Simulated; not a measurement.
# Tl2S (model cell, started as antifluorite): a soft mode frozen in, part 2 of 3

Which phase does Tl2S (model cell, started as antifluorite) fall into along its unstable mode, and how much energy does it gain?

DFT LDA, scalar-relativistic, plane waves, PAW.

So far, highest frequency on the path or at a solved wavevector (cm⁻¹): step 2 (phonons on a q mesh) 167. Also lowest frequency on the path (cm⁻¹): step 2 -63.8.

The structure was built from a prototype and need not be the compound's stable phase.

### 4. The mode frozen in, largest atomic shift 0.45 Å

The atoms are moved along the unstable eigenvector, the largest shift by 0.45 Å, with the cell fixed.

input.yaml

```yaml
crystal:
  lattice:
    - [0.0, -3.5145152509, -3.5145152509]
    - [0.0, 3.5145152509, -3.5145152509]
    - [7.0290305018, 0.0, 0.0]
  atoms:
    - { symbol: S, position: [0.575327447, 0.4497710245, 0.5] }
    - { symbol: S, position: [-0.075327447, 1.0502289755, 0.0] }
    - { symbol: Tl, position: [0.0157618576, 0.5105101392, 0.75] }
    - { symbol: Tl, position: [0.4842381424, -0.0105101392, 0.25] }
    - { symbol: Tl, position: [0.0157618576, 0.5105101392, 0.25] }
    - { symbol: Tl, position: [0.4842381424, -0.0105101392, 0.75] }
kpoints:
  mp_grid: { grid: [6, 6, 6] }
hamiltonian:
  xc: lda
scf:
  occupations: { method: gaussian, width: 0.01 }
output:
  forces: true
  stress: true
  eigenvalues: true
```

Run with:

```bash
$ dft run input.yaml --threads 4 --pin off --max-ram 7168MiB --backend cpu --events-out ev --progress --plain --runs-dir out
```

Numbers of over 12 decimals in the logs are rounded to 6 here.

The log of the run:

```text
[...]
Crystal: 6 atoms, lattice volume = 173.643 Å³
Basis set: ecut = 420 eV, 3379 PW (Γ)
Bands: 39, of which v1, the nominal top of the filled ones, is band 32 counted from 1 (31 counted from 0)
Symmetry: 4 space group operations
[...]
k-points: 80 of 216
[...]
k-point 0: bands = [... 28 lower, 5.3899, 5.4073, 5.8497, 6.7862, 6.8655, 8.1376, 8.4997, 9.9358, ... 2 higher]
  k-point 1: bands = [... 28 lower, 5.2856, 5.4839, 5.7198, 6.3012, 7.5962, 8.5655, 8.6451, 9.8933, ... 2 higher]
  k-point 2: bands = [... 28 lower, 4.9426, 5.3898, 5.7035, 6.0792, 8.5268, 9.0098, 9.4069, 9.8643, ... 2 higher]
  k-point 79: bands = [... 28 lower, 6.0469, 6.0469, 6.5299, 6.5299, 8.2049, 8.2049, 9.5918, 9.5918, ... 2 higher]
[key lines of the parts left out:]
SCF converged after 7 iterations
Free energy (F): -46326.349796 eV
Fermi energy:    7.345396 eV
P = ⅓ Tr σ = 0.2726 GPa (2.726 kbar)
```

The job ended after 13 s (4 threads of AMD EPYC 7R43, shared host; peak memory 0.68 GiB; 40 s of CPU time).

This step gave:

```
pressure                         : 0.2726 GPa
gap on the k-mesh                : 0 eV
energy from the undistorted cell : -9.275 meV/atom
```

The energy, extrapolated to zero smearing, is -9.28 meV/atom against the undistorted cell.

The run ends at a pressure of 0.27 GPa, with forces up to 0.22 eV/Å.

### 5. Energy along the mode, all amplitudes (two of the runs are shown above)

An imaginary frequency means negative curvature, so the energy should fall and then rise again as anharmonic terms take over.

This step gave:

| Property | Result |
| --- | --- |
| depth at the lowest point sampled | 9.275 meV/atom |
| largest atomic shift at that point | 0.45 Å |

Energy from the parent against largest atomic shift:

```
largest atomic shift (Å)  energy from the parent (meV/atom)
                   0.000                                  0
                   0.040                              -0.18
                   0.080                             -0.685
                   0.140                              -1.87
                   0.220                              -3.87
                   0.320                              -6.93
                   0.450                              -9.28
                   0.600                              -5.79
```

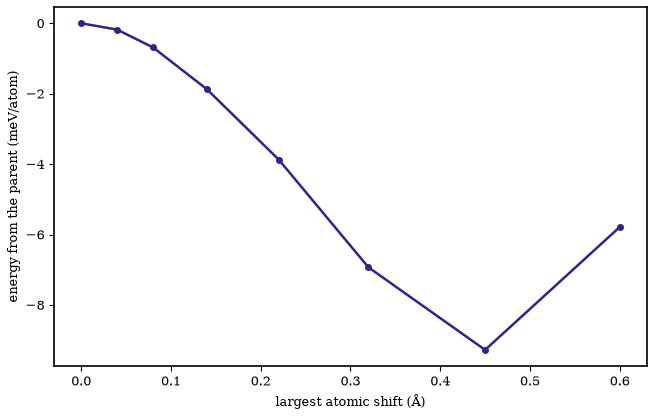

Energy from the parent against largest atomic shift.

Displacement at unit largest shift by atom:

```
atom  x (Å)  y (Å)  z (Å)  size
  S1   0.00  -0.98  -0.20  1.00
  S2   0.00   0.98   0.20  1.00
 Tl3   0.00  -0.04  -0.20  0.21
 Tl4   0.00   0.04   0.20  0.21
 Tl5   0.00  -0.04  -0.20  0.21
 Tl6   0.00   0.04   0.20  0.21
```

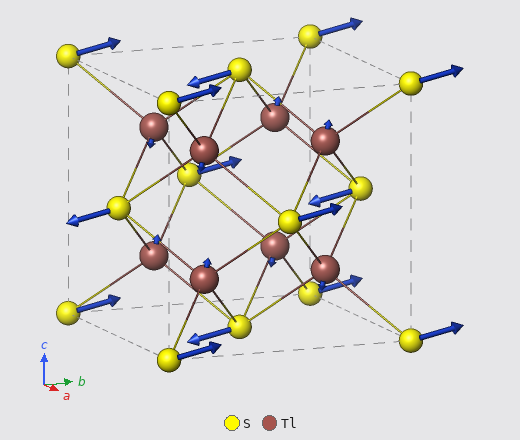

Displacement at unit largest shift as arrows, the longest 1.00 Å. Some periodic images of atoms are drawn too.

The lowest of the steps tried is at 0.45 Å, 9.28 meV/atom below the parent; the bottom of the well need not coincide with a step.

### 6. Relaxation from the frozen mode

Starting from the lowest point found, all atoms and the cell are let go, so that strain and other modes of the same symmetry can join in.

Changes to input.yaml since step 4:

```diff
@@ -22 +22,6 @@
   eigenvalues: true
+relax:
+  adjacent_minimum: "off"
+  f_tol: 0.002
+  max_steps: 120
+  cell: { stress_tol: 0.03 }
```

The log of the run:

```text
[...]
Crystal: 6 atoms, lattice volume = 173.643 Å³
Basis set: ecut = 420 eV, 3379 PW (Γ)
Bands: 39, of which v1, the nominal top of the filled ones, is band 32 counted from 1 (31 counted from 0)
Symmetry: 4 space group operations
[...]
k-points: 80 of 216
[...]
SCF iter   1: F=—  HF=-46326.380253 eV  |F-HF|=—  |Δ(HF+E_count)|=         —  Δρ=6.41e-3  dr2=1.12e-1  ethr=1.77e-3  ⟨swp⟩=6.3  Hψ=12116  notcnv=0
[...]
SCF iter   7: F=-46326.349796 eV  HF=-46326.349796 eV  |F-HF|=1.22e-8  |Δ(HF+E_count)|=   1.56e-8  Δρ=2.43e-6  dr2=1.78e-8  ethr=1.56e-10  ⟨swp⟩=8.6  Hψ=13602  notcnv=0
SCF 1 converged in 7 iterations: F = -46326.349796 eV  dr2 = 1.78e-8
[...]
relax step   1: F+E_penalty+E_count = -46326.34979572 eV  Δ(F+E_penalty+E_count) = +0.000e0 eV  max|allowed force component| = 1.784e-1 eV/Å  Δτ_max = 0.0000 Å  P = +0.273 GPa  Ω = 173.643 Å³  (7 SCF iters, dr2 threshold 1.00e-7 eV, accepted)
Crystal: 6 atoms, lattice volume = 173.996 Å³
Basis set: ecut = 420 eV, 3403 PW (Γ)
[...]
SCF iter   6: F=-46326.380489 eV  HF=-46326.380489 eV  |F-HF|=6.79e-8  |Δ(HF+E_count)|=   1.28e-7  Δρ=6.53e-6  dr2=1.01e-7  ethr=9.37e-10  ⟨swp⟩=5.3  Hψ=13331  notcnv=0
SCF 2 converged in 6 iterations: F = -46326.380489 eV  dr2 = 1.01e-7
relax step   2: F+E_penalty+E_count = -46326.38048926 eV  Δ(F+E_penalty+E_count) = -3.069e-2 eV  max|allowed force component| = 1.517e-1 eV/Å  Δτ_max = 0.0756 Å  P = -0.264 GPa  Ω = 173.996 Å³  energy of the carried Pulay correction = -5.818e-5 eV  (6 SCF iters, dr2 threshold 6.00e-7 eV, accepted)
Crystal: 6 atoms, lattice volume = 173.539 Å³
Basis set: ecut = 420 eV, 3399 PW (Γ)
[...]
SCF iter   6: F=-46326.401109 eV  HF=-46326.401109 eV  |F-HF|=2.76e-8  |Δ(HF+E_count)|=   1.79e-7  Δρ=4.65e-6  dr2=4.61e-8  ethr=9.37e-10  ⟨swp⟩=4.0  Hψ=10786  notcnv=0
the search or the solves at the SCF's close seem to have found levels that the self-consistency loop had missed (the run counts 1). By its estimate they hold under 1e-12 electrons; where the run keeps them, the occupations were computed again with them
SCF 3 converged in 6 iterations: F = -46326.401109 eV  dr2 = 4.61e-8
[...]
relax step   3: F+E_penalty+E_count = -46326.40110935 eV  Δ(F+E_penalty+E_count) = -2.062e-2 eV  max|allowed force component| = 2.515e-1 eV/Å  Δτ_max = 0.0530 Å  P = -0.256 GPa  Ω = 173.539 Å³  energy of the carried Pulay correction = +1.712e-5 eV  (6 SCF iters, dr2 threshold 6.00e-7 eV, accepted)
[... from here on, the SCF cycles and remarks between the steps are left out ...]
relax step   4: F+E_penalty+E_count = -46326.47991579 eV  Δ(F+E_penalty+E_count) = -7.881e-2 eV  max|allowed force component| = 2.073e-1 eV/Å  Δτ_max = 0.2000 Å  P = -0.371 GPa  Ω = 172.018 Å³  energy of the carried Pulay correction = +2.689e-4 eV  (7 SCF iters, dr2 threshold 6.00e-7 eV, accepted)
relax step   5: F+E_penalty+E_count = -46326.54576851 eV  Δ(F+E_penalty+E_count) = -6.585e-2 eV  max|allowed force component| = 8.580e-2 eV/Å  Δτ_max = 0.1956 Å  P = +0.321 GPa  Ω = 169.774 Å³  energy of the carried Pulay correction = +6.446e-4 eV  (6 SCF iters, dr2 threshold 6.00e-7 eV, accepted)
relax step   6: F+E_penalty+E_count = -46326.58670526 eV  Δ(F+E_penalty+E_count) = -4.094e-2 eV  max|allowed force component| = 1.772e-1 eV/Å  Δτ_max = 0.0596 Å  P = +0.438 GPa  Ω = 171.626 Å³  energy of the carried Pulay correction = +3.342e-4 eV  (6 SCF iters, dr2 threshold 6.00e-7 eV, accepted)
relax step   7: F+E_penalty+E_count = -46326.65304546 eV  Δ(F+E_penalty+E_count) = -6.634e-2 eV  max|allowed force component| = 1.311e-1 eV/Å  Δτ_max = 0.0734 Å  P = +0.125 GPa  Ω = 173.011 Å³  energy of the carried Pulay correction = +1.042e-4 eV  (6 SCF iters, dr2 threshold 6.00e-7 eV, accepted)
relax step   8: F+E_penalty+E_count = -46326.71019592 eV  Δ(F+E_penalty+E_count) = -5.715e-2 eV  max|allowed force component| = 6.186e-2 eV/Å  Δτ_max = 0.0454 Å  P = +0.132 GPa  Ω = 171.962 Å³  energy of the carried Pulay correction = +2.782e-4 eV  (6 SCF iters, dr2 threshold 6.00e-7 eV, accepted)
relax step   9: F+E_penalty+E_count = -46326.76509043 eV  Δ(F+E_penalty+E_count) = -5.489e-2 eV  max|allowed force component| = 9.901e-2 eV/Å  Δτ_max = 0.1234 Å  P = -0.279 GPa  Ω = 171.153 Å³  energy of the carried Pulay correction = +4.132e-4 eV  (6 SCF iters, dr2 threshold 6.00e-7 eV, accepted)
relax step  10: F+E_penalty+E_count = -46326.78346151 eV  Δ(F+E_penalty+E_count) = -1.837e-2 eV  max|allowed force component| = 7.934e-2 eV/Å  Δτ_max = 0.0788 Å  P = +0.131 GPa  Ω = 167.258 Å³  energy of the carried Pulay correction = +1.072e-3 eV  (6 SCF iters, dr2 threshold 6.00e-7 eV, accepted)
relax step  11: F+E_penalty+E_count = -46326.77703789 eV  Δ(F+E_penalty+E_count) = +6.424e-3 eV  max|allowed force component| = 1.096e-1 eV/Å  Δτ_max = 0.0667 Å  P = -0.284 GPa  Ω = 166.251 Å³  energy of the carried Pulay correction = +1.244e-3 eV  (6 SCF iters, dr2 threshold 3.93e-7 eV, rejected (line search))
relax step  12: F+E_penalty+E_count = -46326.79202201 eV  Δ(F+E_penalty+E_count) = -8.560e-3 eV  max|allowed force component| = 7.742e-3 eV/Å  Δτ_max = 0.0329 Å  P = -0.037 GPa  Ω = 166.967 Å³  energy of the carried Pulay correction = +1.122e-3 eV  (9 SCF iters, accepted)
relax step  13: F+E_penalty+E_count = -46326.79232153 eV  Δ(F+E_penalty+E_count) = -2.995e-4 eV  max|allowed force component| = 6.839e-3 eV/Å  Δτ_max = 0.0045 Å  P = -0.059 GPa  Ω = 166.704 Å³  energy of the carried Pulay correction = +1.167e-3 eV  (5 SCF iters, dr2 threshold 2.27e-8 eV, accepted)
relax step  14: F+E_penalty+E_count = -46326.79228556 eV  Δ(F+E_penalty+E_count) = +3.598e-5 eV  max|allowed force component| = 1.103e-2 eV/Å  Δτ_max = 0.0055 Å  P = +0.096 GPa  Ω = 166.317 Å³  energy of the carried Pulay correction = +1.233e-3 eV  (5 SCF iters, dr2 threshold 3.03e-8 eV, rejected (line search))
relax step  15: F+E_penalty+E_count = -46326.79242941 eV  Δ(F+E_penalty+E_count) = -1.079e-4 eV  max|allowed force component| = 1.137e-3 eV/Å  Δτ_max = 0.0010 Å  P = -0.010 GPa  Ω = 166.583 Å³  energy of the carried Pulay correction = +1.187e-3 eV  (8 SCF iters, accepted)
relax step  16: F+E_penalty+E_count = -46326.83255299 eV  Δ(F+E_penalty+E_count) = -4.012e-2 eV  max|allowed force component| = 8.633e-4 eV/Å  Δτ_max = 0.0000 Å  P = +0.404 GPa  Ω = 166.583 Å³  stress off target by 1.15e0 GPa  SCF on the basis re-selected at this cell (its energy is not comparable with the rows above)  (8 SCF iters)
relax step  17: F+E_penalty+E_count = -46326.84658373 eV  Δ(F+E_penalty+E_count) = -1.403e-2 eV  max|allowed force component| = 1.043e-2 eV/Å  Δτ_max = 0.0107 Å  P = +0.241 GPa  Ω = 167.276 Å³  energy of the carried Pulay correction = -1.294e-4 eV  (5 SCF iters, dr2 threshold 6.00e-7 eV, accepted)
relax step  18: F+E_penalty+E_count = -46326.85472625 eV  Δ(F+E_penalty+E_count) = -8.143e-3 eV  max|allowed force component| = 1.421e-2 eV/Å  Δτ_max = 0.0235 Å  P = -0.027 GPa  Ω = 169.709 Å³  energy of the carried Pulay correction = -5.765e-4 eV  (5 SCF iters, dr2 threshold 6.00e-7 eV, accepted)
relax step  19: F+E_penalty+E_count = -46326.85635618 eV  Δ(F+E_penalty+E_count) = -1.630e-3 eV  max|allowed force component| = 3.588e-3 eV/Å  Δτ_max = 0.0204 Å  P = +0.011 GPa  Ω = 169.432 Å³  energy of the carried Pulay correction = -5.280e-4 eV  (6 SCF iters, dr2 threshold 7.85e-8 eV, accepted)
relax step  20: F+E_penalty+E_count = -46326.85638694 eV  Δ(F+E_penalty+E_count) = -3.076e-5 eV  max|allowed force component| = 1.141e-3 eV/Å  Δτ_max = 0.0037 Å  P = +0.000 GPa  Ω = 169.545 Å³  energy of the carried Pulay correction = -5.483e-4 eV  (7 SCF iters, dr2 threshold 8.04e-10 eV, accepted)
[...]
SCF iter   6: F=-46326.856987 eV  HF=-46326.856987 eV  |F-HF|=1.46e-11  |Δ(HF+E_count)|=  2.91e-11  Δρ=2.06e-8  dr2=1.02e-12  ethr=1.00e-12  ⟨swp⟩=5.0  Hψ=13642  notcnv=0
SCF 21 converged in 6 iterations: F = -46326.856987 eV  dr2 = 1.02e-12
relax step  21: F+E_penalty+E_count = -46326.85698666 eV  Δ(F+E_penalty+E_count) = -5.997e-4 eV  max|allowed force component| = 1.122e-3 eV/Å  Δτ_max = 0.0000 Å  P = -0.002 GPa  Ω = 169.545 Å³  stress off target by 6.76e-3 GPa  SCF on the basis re-selected at this cell (its energy is not comparable with the rows above)  (6 SCF iters)
[...]
SCF converged after 6 iterations
Free energy (F): -46326.856987 eV
[...]
Internal energy: -46326.856898 eV  (E = F + TS)
E sigma→0 (E₀):  -46326.856943 eV
Entropy (-TS):   -0.000088 eV (-0.015 meV/atom)
Fermi energy:    7.755250 eV
[...]
--- Forces (eV/Å), atoms counted from 1 ---
  atom   1  S      0.00000000    -0.00048815    -0.00112248
  atom   2  S      0.00000000     0.00048815     0.00112248
  atom   3  Tl     0.00035974    -0.00032639     0.00030351
  atom   4  Tl     0.00035974     0.00032639    -0.00030351
  atom   5  Tl    -0.00035974    -0.00032639     0.00030351
  atom   6  Tl    -0.00035974     0.00032639    -0.00030351
  max |Σ_I F_I| component: 1.08e-19 eV/Å
--- Stress (GPa, compression-positive) ---
        0.002341       0.000000       0.000000
        0.000000      -0.005811      -0.002274
        0.000000      -0.002274      -0.001317
  P = ⅓ Tr σ = -0.0016 GPa (-0.016 kbar)
--- Band table (eV; the first three rows and the last of 80) ---
  k-point 0: bands = [... 28 lower, 5.6186, 6.3421, 6.5041, 6.6550, 8.1824, 8.7309, 11.2967, 11.8172, ... 3 higher]
  k-point 1: bands = [... 28 lower, 5.6676, 6.0731, 6.2952, 7.0903, 8.1815, 9.2516, 11.3146, 11.6742, ... 3 higher]
  k-point 2: bands = [... 28 lower, 5.7210, 5.8015, 6.1651, 7.2174, 8.7334, 10.1345, 11.3983, 11.4196, ... 3 higher]
  k-point 79: bands = [... 28 lower, 6.1332, 6.1332, 6.1568, 6.1568, 8.2860, 8.2860, 10.4628, 10.4628, ... 3 higher]
--- Relaxed structure (19 steps of the walk, 17 accepted, 2 SCFs on fresh bases) ---
  F+E_penalty+E_count = -46326.85698666 eV   max|allowed force component| = 1.122e-3 eV/Å   (the final SCF, on the basis selected at the relaxed cell)
  cell:  # Å, volume = 169.5446 Å³
    - [0.0, -4.465585, -4.465211]
    - [0.0, 2.738486, -2.738112]
    - [6.932867, 0.0, 0.0]
  atoms:
    - { symbol: S, position: [0.653805, 0.499903, 0.5] }
    - { symbol: S, position: [-0.153805, 1.000097, 0] }
    - { symbol: Tl, position: [0.024090, 0.500116, 0.743783] }
    - { symbol: Tl, position: [0.475910, -0.000115513, 0.243783] }
    - { symbol: Tl, position: [0.024090, 0.500116, 0.256217] }
    - { symbol: Tl, position: [0.475910, -0.000115513, 0.756217] }
```

It took 6.2 min on 4 threads; peak memory 0.76 GiB.

The steps of the relaxation:

```
step  energy less that of the first step (eV)  largest force component (eV/Å)  pressure (GPa)  volume (Å³)
   1                                   0.0000                          0.1784            0.27       173.64
   2                                  -0.0307                          0.1517           -0.26       174.00
   3                                  -0.0513                          0.2515           -0.26       173.54
   4                                  -0.1301                          0.2073           -0.37       172.02
   5                                  -0.1960                          0.0858            0.32       169.77
   6                                  -0.2369                          0.1772            0.44       171.63
   7                                  -0.3032                          0.1311            0.13       173.01
   8                                  -0.3604                          0.0619            0.13       171.96
   9                                  -0.4153                          0.0990           -0.28       171.15
  10                                  -0.4337                          0.0793            0.13       167.26
  11                                  -0.4272                          0.1096           -0.28       166.25
  12                                  -0.4422                          0.0077           -0.04       166.97
  13                                  -0.4425                          0.0068           -0.06       166.70
  14                                  -0.4425                          0.0110            0.10       166.32
  15                                  -0.4426                          0.0011           -0.01       166.58
 16*                                  -0.4828                          0.0009            0.40       166.58
  17                                  -0.4968                          0.0104            0.24       167.28
  18                                  -0.5049                          0.0142           -0.03       169.71
  19                                  -0.5066                          0.0036            0.01       169.43
  20                                  -0.5066                          0.0011            0.00       169.54
 21*                                  -0.5072                          0.0011            0.00       169.54
```

Relaxation steps marked * repeat the geometry before them on a plane-wave basis chosen anew for their cell, so energy and pressure can jump there. Relaxation steps 11, 14 were tried and not accepted.

Forces are held to the 4 operations that the run works with; a distortion that breaks them can't arise in this run.

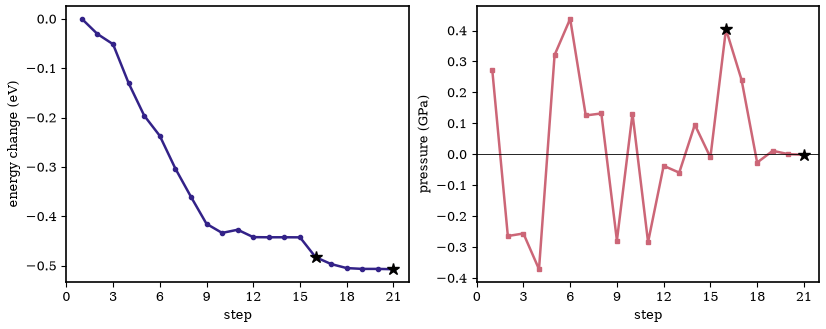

Energy and pressure along the relaxation. Stars mark steps on a basis chosen anew.

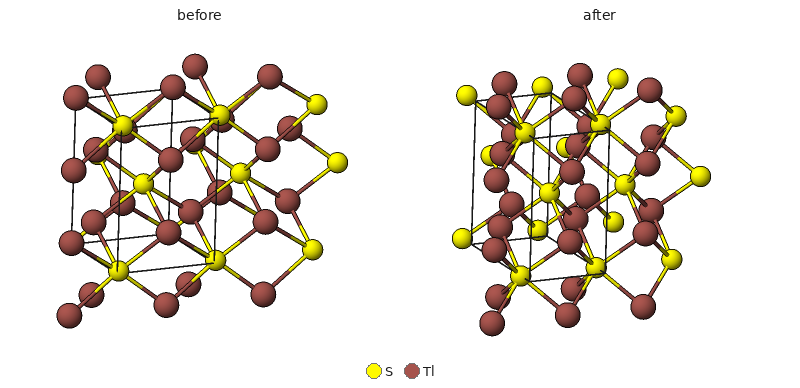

The structure before and after the relaxation, drawn at the same scale.

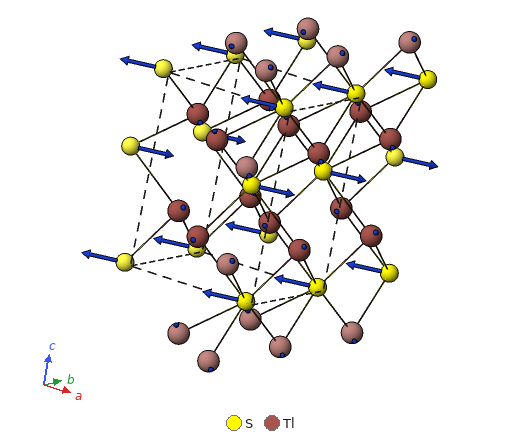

Displacements in the relaxation, exaggerated, measured against the changing cell; the longest in the cell stands for 0.53 Å. 1×2×1 cells are drawn. Some periodic images of atoms are drawn too.

```
     cell as run  before  after   change
           a (Å)   4.970  6.315  +27.1 %
           b (Å)   4.970  3.873  -22.1 %
           c (Å)   7.029  6.933   -1.4 %
volume (Å³/atom)   28.94  28.26   -2.4 %
```

The atoms that moved most (Å, as changes of fractional coordinates times the final cell):

```
atom      dx      dy      dz  length
  S1   0.000  -0.213  -0.488   0.532
  S2   0.000   0.213   0.488   0.532
 Tl5   0.043  -0.066  -0.009   0.079
 Tl4  -0.043   0.066   0.009   0.079
 Tl3  -0.043  -0.066  -0.009   0.079
 Tl6   0.043   0.066   0.009   0.079
```

Final coordinates:

```xyz
6
Lattice="0.0000 -4.4656 -4.4652 0.0000 2.7385 -2.7381 6.9329 0.0000 0.0000" Properties=species:S:1:pos:R:3 pbc="T T T"
S     3.4664   -1.5506   -4.2882
S     0.0000    3.4256   -2.0516
Tl    5.1565    1.2620   -1.4769
Tl    1.6901   -2.1255   -2.1247
Tl    1.7763    1.2620   -1.4769
Tl    5.2428   -2.1255   -2.1247
```

This step gave:

```
pressure        : -0.001596 GPa
volume per atom : 28.26 Å³
```

The distorted start has space group P2_1/m; the relaxation ends in Pmmn.

(Part 2 of 3 ends here.)

[Logs are printed without paths, hosts, clocks, repeated set-up lines and the standing remarks that a program may print on its own settings, such as how far it seeks lower states.]

[Hosts, paths, dates, database ids (printed as entryN), source tags and the programs' standing remarks are cut or masked in the printed files.]
